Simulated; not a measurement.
# Si on Ni(111): change of the work function, part 2 of 4

Wanted: Δφ(θ) for Si/Ni(111), starting from the fcc site.

Plane-wave DFT, PBE, built-in PAW.

So far: The starting structure; The clean slab.

## 2. The clean slab (continued)

Site moment by atom:

| atom | site moment (μB) |
| --- | --- |
| Ni1 | 0.697 |
| Ni2 | 0.716 |
| Ni3 | 0.717 |
| Ni4 | 0.701 |

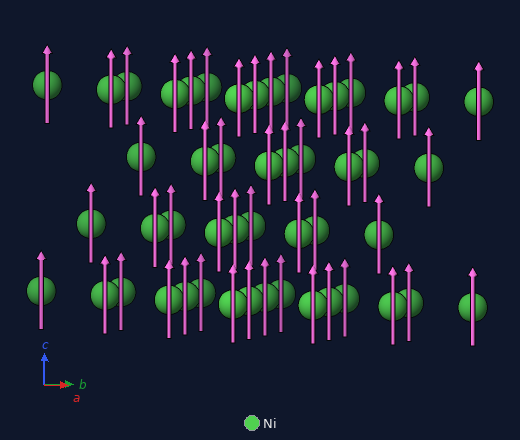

Site moment as arrows, the longest 0.717 μB. Up and down stand for the sign. Arrows give size and sign along the axis of quantisation, drawn up and down the page. 3×3×1 cells are drawn. Some periodic images of atoms are drawn too.

The relaxation took 3 steps and lowered the energy by 0.0021 eV; the largest force on the free atoms ends at 0.0025 eV/Å.

The work function of the upper face is 5.07 eV.

## 3. Adsorbate added, k-mesh 4×4×1, coverage 0.111 ML

System of this step: Si/Ni(111). The cell holds 37 atoms: 36 Ni and 1 Si. Cell: a = 7.467 Å, b = 7.467 Å, c = 26.011 Å, α = 90.0°, β = 90.0°, γ = 60.0°. Vacuum lies along c.

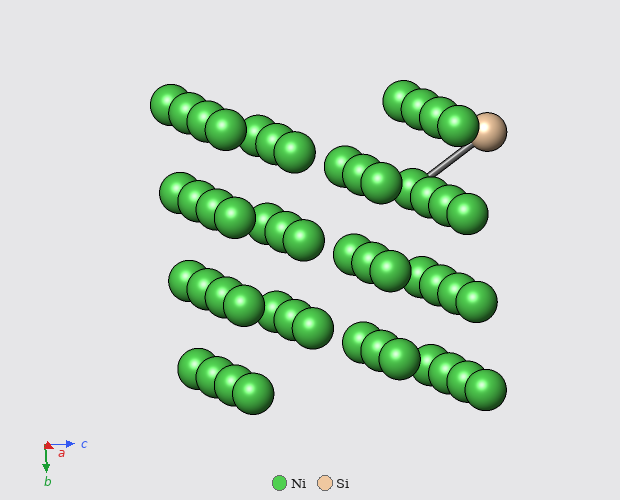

The cell of this step (nickel green, silicon light orange). Bonds to atoms that aren't drawn are left out. Some periodic images of atoms are drawn too.

The clean slab as it ended is repeated in the plane and the adsorbate is set on one face; the cell's size fixes the coverage, and the k-mesh shrinks with it to keep the sampling density about even. Adsorbate and upper layers relax, since the dipole depends on the height.

Input file input.yaml:

```yaml
crystal:
  lattice:
    - [7.4670476093, 0.0, 0.0]
    - [3.7335238046, 6.4666529209, 0.0]
    - [0.0, 0.0, 26.010722271]
  atoms:
    - { symbol: Ni, position: [0.0, 0.0, 0.3460111529], spin: 0.7 }
    - { symbol: Ni, position: [0.1111111111, 0.1111111111, 0.4241432756], spin: 0.72 }
    - { symbol: Ni, position: [0.2222222222, 0.2222222222, 0.5020155587], spin: 0.72 }
    - { symbol: Ni, position: [0.0, 0.0, 0.5791060347], spin: 0.7 }
    - { symbol: Ni, position: [0.0, 0.3333333333, 0.3460111529], spin: 0.7 }
    - { symbol: Ni, position: [0.1111111111, 0.4444444444, 0.4241432756], spin: 0.72 }
    - { symbol: Ni, position: [0.2222222222, 0.5555555556, 0.5020155587], spin: 0.72 }
    - { symbol: Ni, position: [0.0, 0.3333333333, 0.5791060347], spin: 0.7 }
    - { symbol: Ni, position: [0.0, 0.6666666667, 0.3460111529], spin: 0.7 }
    - { symbol: Ni, position: [0.1111111111, 0.7777777778, 0.4241432756], spin: 0.72 }
    - { symbol: Ni, position: [0.2222222222, 0.8888888889, 0.5020155587], spin: 0.72 }
    - { symbol: Ni, position: [0.0, 0.6666666667, 0.5791060347], spin: 0.7 }
    - { symbol: Ni, position: [0.3333333333, 0.0, 0.3460111529], spin: 0.7 }
    - { symbol: Ni, position: [0.4444444444, 0.1111111111, 0.4241432756], spin: 0.72 }
    - { symbol: Ni, position: [0.5555555556, 0.2222222222, 0.5020155587], spin: 0.72 }
    - { symbol: Ni, position: [0.3333333333, 0.0, 0.5791060347], spin: 0.7 }
    - { symbol: Ni, position: [0.3333333333, 0.3333333333, 0.3460111529], spin: 0.7 }
    - { symbol: Ni, position: [0.4444444444, 0.4444444444, 0.4241432756], spin: 0.72 }
    - { symbol: Ni, position: [0.5555555556, 0.5555555556, 0.5020155587], spin: 0.72 }
    - { symbol: Ni, position: [0.3333333333, 0.3333333333, 0.5791060347], spin: 0.7 }
    - { symbol: Ni, position: [0.3333333333, 0.6666666667, 0.3460111529], spin: 0.7 }
    - { symbol: Ni, position: [0.4444444444, 0.7777777778, 0.4241432756], spin: 0.72 }
    - { symbol: Ni, position: [0.5555555556, 0.8888888889, 0.5020155587], spin: 0.72 }
    - { symbol: Ni, position: [0.3333333333, 0.6666666667, 0.5791060347], spin: 0.7 }
    - { symbol: Ni, position: [0.6666666667, 0.0, 0.3460111529], spin: 0.7 }
    - { symbol: Ni, position: [0.7777777778, 0.1111111111, 0.4241432756], spin: 0.72 }
    - { symbol: Ni, position: [0.8888888889, 0.2222222222, 0.5020155587], spin: 0.72 }
    - { symbol: Ni, position: [0.6666666667, 0.0, 0.5791060347], spin: 0.7 }
    - { symbol: Ni, position: [0.6666666667, 0.3333333333, 0.3460111529], spin: 0.7 }
    - { symbol: Ni, position: [0.7777777778, 0.4444444444, 0.4241432756], spin: 0.72 }
    - { symbol: Ni, position: [0.8888888889, 0.5555555556, 0.5020155587], spin: 0.72 }
    - { symbol: Ni, position: [0.6666666667, 0.3333333333, 0.5791060347], spin: 0.7 }
    - { symbol: Ni, position: [0.6666666667, 0.6666666667, 0.3460111529], spin: 0.7 }
    - { symbol: Ni, position: [0.7777777778, 0.7777777778, 0.4241432756], spin: 0.72 }
    - { symbol: Ni, position: [0.8888888889, 0.8888888889, 0.5020155587], spin: 0.72 }
    - { symbol: Ni, position: [0.6666666667, 0.6666666667, 0.5791060347], spin: 0.7 }
    - { symbol: Si, position: [0.1111111111, 0.1111111111, 0.6539888471] }
magnetization:
  spin_polarized: true
kpoints:
  mp_grid: { grid: [4, 4, 1] }
hamiltonian:
  xc: pbe
scf:
  occupations: { method: fermi_dirac, width: 0.1 }
  convergence: { dr2_threshold: 1.0e-08 }
efield:
  axis: 3
  dipole_correction: true
  ramp_position: 0.97
  ramp_width: 0.06
relax:
  f_tol: 0.02
  max_steps: 60
  constraints:
    - { sites: [0, 1, 4, 5, 8, 9, 12, 13, 16, 17, 20, 21, 24, 25, 28, 29, 32, 33] }
output:
  write_potential: true
  write_density: true
  volumetric_format: npy
```

Run with:

```console
$ dft run input.yaml --threads 4 --pin off --max-ram 16384MiB --backend cpu --events-out ev --progress --plain --runs-dir out
```

Numbers of over 12 decimals in the logs are rounded to 6 here.

The program printed:

```text
[...]
Crystal: 37 atoms, lattice volume = 1255.975 Å³
Basis set: ecut = 420 eV, 24579 PW (Γ), exchange–correlation on 100×100×360 points (8 copies of the dense FFT grid, shifted against one another)
Bands: 407, of which v1, the nominal top of the filled ones, is band 326 counted from 1 (325 counted from 0)
Symmetry: 6 space group operations
k-points: 4 of 16 (time reversal used)
[...]
Starting moments: Σ|m| = 25.56 μB on 36 of 37 sites
[...]
SCF iter   1: F=—  HF=-210821.192332 eV  |F-HF|=—  |Δ(HF+E_count)|=         —  Δρ=2.69e-2 (↑1.11e-2 ↓2.69e-2)  dr2=3.45e1  dr2_m=2.12e0  M=26.515 μB ∫|m|=28.113 μB  β_m=1.00  ethr=3.10e-3  p=-0.000 e·Å  D=-3.49e-7 V/Å  ΔV_dip=0.00 eV  dr2_dipole=1.28e0  V_vac-E_F(+/−)=7.20/7.20 eV  ⟨swp⟩=8.4  Hψ=15533  notcnv=0  defer=309
[...]
SCF iter  20: F=-210855.291021 eV  HF=-210855.291021 eV  |F-HF|=3.67e-9  |Δ(HF+E_count)|=   2.42e-9  Δρ=2.66e-7 (↑1.20e-7 ↓2.66e-7)  dr2=2.15e-9  dr2_m=8.63e-11  M=22.578 μB ∫|m|=26.239 μB  ethr=1.00e-12  p=0.058 e·Å  D=8.36e-3 V/Å  ΔV_dip=-0.22 eV  dr2_dipole=3.28e-10  V_vac-E_F(+/−)=4.86/5.07 eV  ⟨swp⟩=6.0  Hψ=17805  notcnv=0
SCF 1 converged in 20 iterations: F = -210855.291021 eV  dr2 = 2.15e-9
[...]
relax step   1: F+E_penalty+E_count = -210855.29102085 eV  Δ(F+E_penalty+E_count) = +0.000e0 eV  max|allowed force component| = 2.142e0 eV/Å  Δτ_max = 0.0000 Å  (20 SCF iters, accepted)
[...]
SCF iter  15: F=-210855.518518 eV  HF=-210855.518518 eV  |F-HF|=1.16e-10  |Δ(HF+E_count)|=  8.73e-10  Δρ=2.79e-7 (↑1.17e-7 ↓2.79e-7)  dr2=1.18e-9  dr2_m=1.03e-10  M=22.434 μB ∫|m|=26.062 μB  ethr=1.00e-12  p=0.047 e·Å  D=6.82e-3 V/Å  ΔV_dip=-0.18 eV  dr2_dipole=1.21e-13  V_vac-E_F(+/−)=4.90/5.08 eV  ⟨swp⟩=6.0  Hψ=19791  notcnv=0
SCF 2 converged in 15 iterations: F = -210855.518518 eV  dr2 = 1.18e-9
[...]
relax step   2: F+E_penalty+E_count = -210855.51851828 eV  Δ(F+E_penalty+E_count) = -2.275e-1 eV  max|allowed force component| = 1.293e0 eV/Å  Δτ_max = 0.1222 Å  (15 SCF iters, accepted)
SCF iter   1: F=—  HF=-210855.635816 eV  |F-HF|=—  |Δ(HF+E_count)|=         —  Δρ=1.61e-3 (↑1.61e-3 ↓1.14e-3)  dr2=1.20e-1  dr2_m=8.29e-3  M=22.359 μB ∫|m|=25.960 μB  β_m=1.00  ethr=1.96e-4  p=0.047 e·Å  D=6.82e-3 V/Å  ΔV_dip=-0.18 eV  dr2_dipole=1.29e-2  V_vac-E_F(+/−)=4.91/5.08 eV  ⟨swp⟩=4.8  Hψ=7771  notcnv=0  defer=368
[...]
SCF iter  16: F=-210855.618281 eV  HF=-210855.618281 eV  |F-HF|=3.20e-9  |Δ(HF+E_count)|=   6.93e-9  Δρ=1.50e-7 (↑4.54e-8 ↓1.50e-7)  dr2=2.41e-10  dr2_m=6.22e-11  M=22.271 μB ∫|m|=25.848 μB  ethr=1.00e-12  p=0.042 e·Å  D=6.11e-3 V/Å  ΔV_dip=-0.16 eV  dr2_dipole=4.31e-12  V_vac-E_F(+/−)=4.92/5.08 eV  ⟨swp⟩=6.0  Hψ=19011  notcnv=0
SCF 3 converged in 16 iterations: F = -210855.618281 eV  dr2 = 2.41e-10
[...]
relax step   3: F+E_penalty+E_count = -210855.61828061 eV  Δ(F+E_penalty+E_count) = -9.976e-2 eV  max|allowed force component| = 3.619e-1 eV/Å  Δτ_max = 0.1516 Å  (16 SCF iters, accepted)
[...]
relax step   4: F+E_penalty+E_count = -210855.62536337 eV  Δ(F+E_penalty+E_count) = -7.083e-3 eV  max|allowed force component| = 2.509e-2 eV/Å  Δτ_max = 0.0284 Å  (13 SCF iters, accepted)
SCF iter   1: F=—  HF=-210855.625965 eV  |F-HF|=—  |Δ(HF+E_count)|=         —  Δρ=1.02e-4 (↑7.70e-5 ↓1.02e-4)  dr2=1.55e-4  dr2_m=5.07e-5  M=22.296 μB ∫|m|=25.884 μB  β_m=1.00  ethr=2.99e-7  p=0.042 e·Å  D=5.98e-3 V/Å  ΔV_dip=-0.16 eV  dr2_dipole=5.09e-6  V_vac-E_F(+/−)=4.92/5.08 eV  ⟨swp⟩=3.2  Hψ=6353  notcnv=0  defer=377
[...]
SCF iter  10: F=-210855.625605 eV  HF=-210855.625605 eV  |F-HF|=5.82e-10  |Δ(HF+E_count)|=   4.10e-9  Δρ=5.21e-7 (↑2.05e-7 ↓5.21e-7)  dr2=4.65e-9  dr2_m=4.90e-10  M=22.296 μB ∫|m|=25.884 μB  ethr=1.00e-12  p=0.041 e·Å  D=5.95e-3 V/Å  ΔV_dip=-0.15 eV  dr2_dipole=2.53e-10  V_vac-E_F(+/−)=4.92/5.08 eV  ⟨swp⟩=6.1  Hψ=19971  notcnv=0
SCF 5 converged in 10 iterations: F = -210855.625605 eV  dr2 = 4.65e-9
relax step   5: F+E_penalty+E_count = -210855.62560523 eV  Δ(F+E_penalty+E_count) = -2.419e-4 eV  max|allowed force component| = 4.990e-3 eV/Å  Δτ_max = 0.0028 Å  (10 SCF iters, accepted)
NSCF: frozen V_eff on 4 k-points
[...]
SCF converged after 10 iterations
Magnetization: 22.2959 μB (337.1480 up, 314.8520 down)
Absolute magnetization: 25.9101 μB (∫|ρ↑−ρ↓|, with the PAW one-centre terms)
[...]
Per-site moments (μB) at R_I (Å): [(0.702508, 1.026719), (0.730012, 1.024569), (0.667921, 1.024569), (0.320681, 0.915901), (0.702508, 1.026719), (0.709136, 1.020796), (0.707355, 1.014014), (0.320681, 0.915901), (0.703941, 1.026719), (0.709136, 1.020796), (0.667921, 1.024569), (0.656049, 1.014014), (0.702508, 1.026719), (0.709136, 1.020796), (0.707355, 1.014014), (0.320681, 0.915901), (0.693396, 1.026719), (0.713782,  [...]
Free energy (F): -210855.625605 eV
[...]
Internal energy: -210853.524525 eV  (E = F + TS)
E sigma→0 (E₀):  -210854.575065 eV
Entropy (-TS):   -2.101080 eV (-56.786 meV/atom)
Fermi energy:    2.443827 eV
Dipole field:    D = 0.005954 V/Å  (p = 0.041324 e·Å, saw-weighted, corrected)
Work function:   Φ+ = 4.9226 eV   Φ− = 5.0775 eV
[...]
--- Forces (eV/Å), atoms counted from 1 ---
  atom   1  Ni     0.01032241     0.00595964     0.14973964
  atom   2  Ni    -0.00000000     0.00000000    -0.09234272
  atom   3  Ni    -0.00411047    -0.00237318     0.00253665
  atom   4  Ni    -0.00312374    -0.00180349     0.00436199
  atom   5  Ni     0.00000000    -0.01191929     0.14973964
  atom   6  Ni     0.01982316     0.00052981    -0.13378618
  atom   7  Ni     0.00054368    -0.00031389     0.00306361
  atom   8  Ni    -0.00000000     0.00360699     0.00436199
  atom   9  Ni     0.00090425    -0.00052207     0.15399754
  atom  10  Ni     0.00945275    -0.01743227    -0.13378618
  atom  11  Ni    -0.00000000     0.00474637     0.00253665
  atom  12  Ni     0.00087954    -0.00050780    -0.00208930
  atom  13  Ni    -0.01032241     0.00595964     0.14973964
  atom  14  Ni     0.01037041     0.01690245    -0.13378618
  atom  15  Ni    -0.00000000     0.00062779     0.00306361
  atom  16  Ni     0.00312374    -0.00180349     0.00436199
  atom  17  Ni    -0.00026340    -0.00015207     0.14282019
  atom  18  Ni    -0.00000000     0.00000000    -0.11368272
  atom  19  Ni    -0.00054368    -0.00031389     0.00306361
  atom  20  Ni    -0.00099046    -0.00057184    -0.00141885
  atom  21  Ni    -0.00000000     0.00030415     0.14282019
  atom  22  Ni    -0.00945275    -0.01743227    -0.13378618
  atom  23  Ni    -0.00254337     0.00146842    -0.00498952
  atom  24  Ni    -0.00000000     0.00114368    -0.00141885
  atom  25  Ni    -0.00000000     0.00104413     0.15399754
  atom  26  Ni    -0.01037041     0.01690245    -0.13378618
  atom  27  Ni     0.00411047    -0.00237318     0.00253665
  atom  28  Ni    -0.00000000     0.00101560    -0.00208930
  atom  29  Ni     0.00026340    -0.00015207     0.14282019
  atom  30  Ni    -0.01982316     0.00052981    -0.13378618
  atom  31  Ni     0.00000000    -0.00293683    -0.00498952
  atom  32  Ni     0.00099046    -0.00057184    -0.00141885
  atom  33  Ni    -0.00090425    -0.00052207     0.15399754
  atom  34  Ni    -0.00000000     0.00000000    -0.33040119
  atom  35  Ni     0.00254337     0.00146842    -0.00498952
  atom  36  Ni    -0.00087954    -0.00050780    -0.00208930
  atom  37  Si     0.00000000     0.00000000    -0.00494097
  max |Σ_I F_I| component: 1.88e-5 eV/Å
--- Band table (eV; the first three rows and the last of 8) ---
  k-point 0 ↑: bands = [... 322 lower, 1.6781, 1.6818, 1.6948, 1.6948, 1.6988, 1.7082, 1.7082, 1.7135, ... 77 higher]
  k-point 1 ↑: bands = [... 322 lower, 1.7723, 1.7852, 1.7915, 1.8065, 1.8227, 1.8365, 1.8388, 1.8509, ... 77 higher]
  k-point 2 ↑: bands = [... 322 lower, 1.8306, 1.8357, 1.8379, 1.8502, 1.8521, 1.8972, 1.9095, 1.9204, ... 77 higher]
  k-point 3 ↓: bands = [... 322 lower, 2.5823, 2.6229, 2.6429, 2.6600, 2.6663, 2.6801, 2.7113, 2.7296, ... 77 higher]
--- Relaxed structure (5 steps of the walk, 5 accepted, 0 SCFs on fresh bases) ---
  F+E_penalty+E_count = -210855.62560523 eV   max|allowed force component| = 4.990e-3 eV/Å
  atoms:
    - { symbol: Ni, position: [1.1111113280699718e-11, 1.111111328069972e-11, 0.346011] }
    - { symbol: Ni, position: [0.111111, 0.111111, 0.4241432756] }
    - { symbol: Ni, position: [0.222096, 0.222096, 0.502074] }
    - { symbol: Ni, position: [-0.0021335, -0.0021335, 0.580413] }
    - { symbol: Ni, position: [1.1111084274872951e-11, 0.333333, 0.346011] }
    - { symbol: Ni, position: [0.111111, 0.444444, 0.4241432756] }
    - { symbol: Ni, position: [0.222263, 0.555535, 0.502358] }
    - { symbol: Ni, position: [-0.0021335, 0.337600, 0.580413] }
    - { symbol: Ni, position: [-2.2222224060897133e-11, 0.666667, 0.346011] }
    - { symbol: Ni, position: [0.111111, 0.777778, 0.4241432756] }
    - { symbol: Ni, position: [0.222096, 0.889140, 0.502074] }
    - { symbol: Ni, position: [-0.000587226, 0.666960, 0.578922] }
    - { symbol: Ni, position: [0.333333, 1.111111328069972e-11, 0.346011] }
    - { symbol: Ni, position: [0.444444, 0.111111, 0.4241432756] }
    - { symbol: Ni, position: [0.555535, 0.222263, 0.502358] }
    - { symbol: Ni, position: [0.337600, -0.0021335, 0.580413] }
    - { symbol: Ni, position: [0.333333, 0.333333, 0.346011] }
    - { symbol: Ni, position: [0.444444, 0.444444, 0.4241432756] }
    - { symbol: Ni, position: [0.555535, 0.555535, 0.502358] }
    - { symbol: Ni, position: [0.333989, 0.333989, 0.579924] }
    - { symbol: Ni, position: [0.333333, 0.666667, 0.346011] }
    - { symbol: Ni, position: [0.444444, 0.777778, 0.4241432756] }
    - { symbol: Ni, position: [0.556686, 0.888324, 0.501498] }
    - { symbol: Ni, position: [0.333989, 0.665355, 0.579924] }
    - { symbol: Ni, position: [0.666667, -2.22222043069289e-11, 0.346011] }
    - { symbol: Ni, position: [0.777778, 0.111111, 0.4241432756] }
    - { symbol: Ni, position: [0.889140, 0.222096, 0.502074] }
    - { symbol: Ni, position: [0.666960, -0.000587226, 0.578922] }
    - { symbol: Ni, position: [0.666667, 0.333333, 0.346011] }
    - { symbol: Ni, position: [0.777778, 0.444444, 0.4241432756] }
    - { symbol: Ni, position: [0.888324, 0.556686, 0.501498] }
    - { symbol: Ni, position: [0.665355, 0.333989, 0.579924] }
    - { symbol: Ni, position: [0.666667, 0.666667, 0.346011] }
    - { symbol: Ni, position: [0.777778, 0.777778, 0.4241432756] }
    - { symbol: Ni, position: [0.888324, 0.888324, 0.501498] }
    - { symbol: Ni, position: [0.666960, 0.666960, 0.578922] }
    - { symbol: Si, position: [0.111111, 0.111111, 0.644572] }
```

The job ended after 26 min (4 threads of Arm Neoverse V1, shared host; peak memory 9.8 GiB; 1.7 h of CPU time).

Step by step:

| step | energy less that of the first step (eV) | largest force component (eV/Å) |
| --- | --- | --- |
| 1 | 0.0000 | 2.1416 |
| 2 | -0.2275 | 1.2933 |
| 3 | -0.3273 | 0.3619 |
| 4 | -0.3343 | 0.0251 |
| 5 | -0.3346 | 0.0050 |

Forces are held to the 6 operations that the run works with; a distortion that breaks them can't arise in this run.

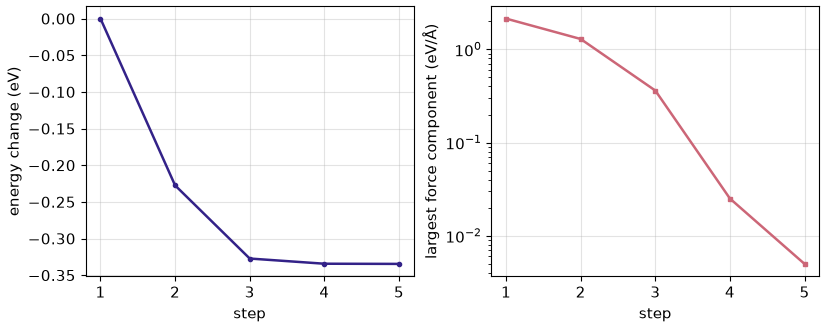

Energy and largest force along the relaxation.

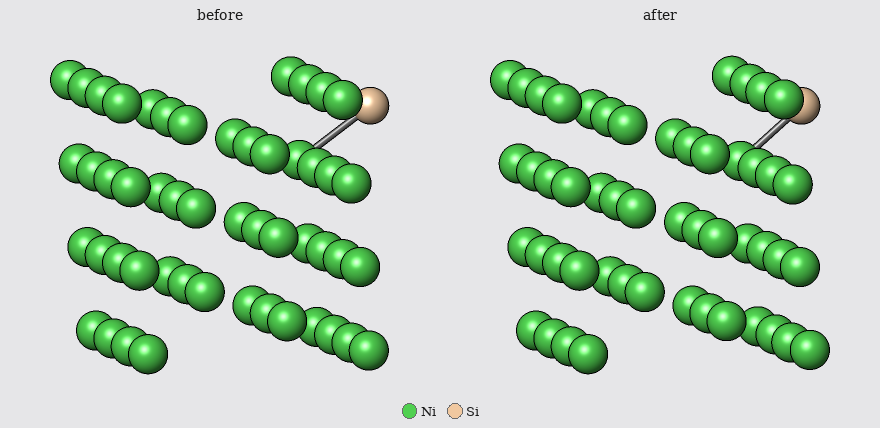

Before and after, at one scale. Bonds to atoms that aren't drawn are left out.

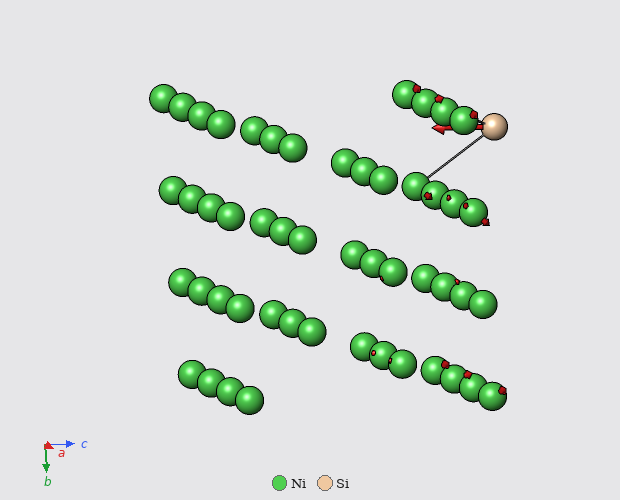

Displacements in the relaxation, exaggerated; the longest in the cell stands for 0.24 Å. Bonds to atoms that aren't drawn are left out. Some periodic images of atoms are drawn too.

The atoms that moved most (Å):

| atom | dx | dy | dz | length |
| --- | --- | --- | --- | --- |
| Si37 | 0.000 | 0.000 | -0.245 | 0.245 |
| Ni16 | 0.024 | -0.014 | 0.034 | 0.044 |
| Ni4 | -0.024 | -0.014 | 0.034 | 0.044 |
| Ni8 | 0.000 | 0.028 | 0.034 | 0.044 |
| Ni24 | 0.000 | -0.008 | 0.021 | 0.023 |
| Ni32 | -0.007 | 0.004 | 0.021 | 0.023 |
| Ni20 | 0.007 | 0.004 | 0.021 | 0.023 |
| Ni31 | 0.000 | 0.007 | -0.013 | 0.015 |

Final coordinates:

```cif
data_structure
_symmetry_space_group_name_H-M 'P 1'
_symmetry_Int_Tables_number 1
_cell_length_a 7.4670
_cell_length_b 7.4670
_cell_length_c 26.0107
_cell_angle_alpha 90.000
_cell_angle_beta 90.000
_cell_angle_gamma 60.000
_cell_volume 1255.97
loop_
_atom_site_label
_atom_site_type_symbol
_atom_site_fract_x
_atom_site_fract_y
_atom_site_fract_z
_atom_site_occupancy
Ni1 Ni 0.00000 0.00000 0.34601 1
Ni2 Ni 0.11111 0.11111 0.42414 1
Ni3 Ni 0.22210 0.22210 0.50207 1
Ni4 Ni 0.99787 0.99787 0.58041 1
Ni5 Ni 0.00000 0.33333 0.34601 1
Ni6 Ni 0.11111 0.44444 0.42414 1
Ni7 Ni 0.22226 0.55554 0.50236 1
Ni8 Ni 0.99787 0.33760 0.58041 1
Ni9 Ni 0.00000 0.66667 0.34601 1
Ni10 Ni 0.11111 0.77778 0.42414 1
Ni11 Ni 0.22210 0.88914 0.50207 1
Ni12 Ni 0.99941 0.66696 0.57892 1
Ni13 Ni 0.33333 0.00000 0.34601 1
Ni14 Ni 0.44444 0.11111 0.42414 1
Ni15 Ni 0.55554 0.22226 0.50236 1
Ni16 Ni 0.33760 0.99787 0.58041 1
Ni17 Ni 0.33333 0.33333 0.34601 1
Ni18 Ni 0.44444 0.44444 0.42414 1
Ni19 Ni 0.55554 0.55554 0.50236 1
Ni20 Ni 0.33399 0.33399 0.57992 1
Ni21 Ni 0.33333 0.66667 0.34601 1
Ni22 Ni 0.44444 0.77778 0.42414 1
Ni23 Ni 0.55669 0.88832 0.50150 1
Ni24 Ni 0.33399 0.66536 0.57992 1
Ni25 Ni 0.66667 0.00000 0.34601 1
Ni26 Ni 0.77778 0.11111 0.42414 1
Ni27 Ni 0.88914 0.22210 0.50207 1
Ni28 Ni 0.66696 0.99941 0.57892 1
Ni29 Ni 0.66667 0.33333 0.34601 1
Ni30 Ni 0.77778 0.44444 0.42414 1
Ni31 Ni 0.88832 0.55669 0.50150 1
Ni32 Ni 0.66536 0.33399 0.57992 1
Ni33 Ni 0.66667 0.66667 0.34601 1
Ni34 Ni 0.77778 0.77778 0.42414 1
Ni35 Ni 0.88832 0.88832 0.50150 1
Ni36 Ni 0.66696 0.66696 0.57892 1
Si37 Si 0.11111 0.11111 0.64457 1
```

This step gave:

```
energy at zero smearing        : -210854.5751 eV
total moment                   : 22.30 μB
work function, upper face      : 4.923 eV
work function, lower face      : 5.077 eV
dipole along the normal        : 0.04132 e·Å
step between the vacuum levels : -0.1549 eV
```

(Continued in part 3 of 4.)

[Logs are printed without paths, hosts, clocks, repeated set-up lines and the standing remarks that a program may print on its own settings, such as how far it seeks lower states.]

[Hosts, paths, dates, database ids (printed as entryN), source tags and the programs' standing remarks are cut or masked in the printed files.]

[Maps of the electrostatic potential energy from the program leave out the sawtooth potential of an applied field or a dipole correction, so their vacuum need not be flat; planar profiles and work functions include it.]
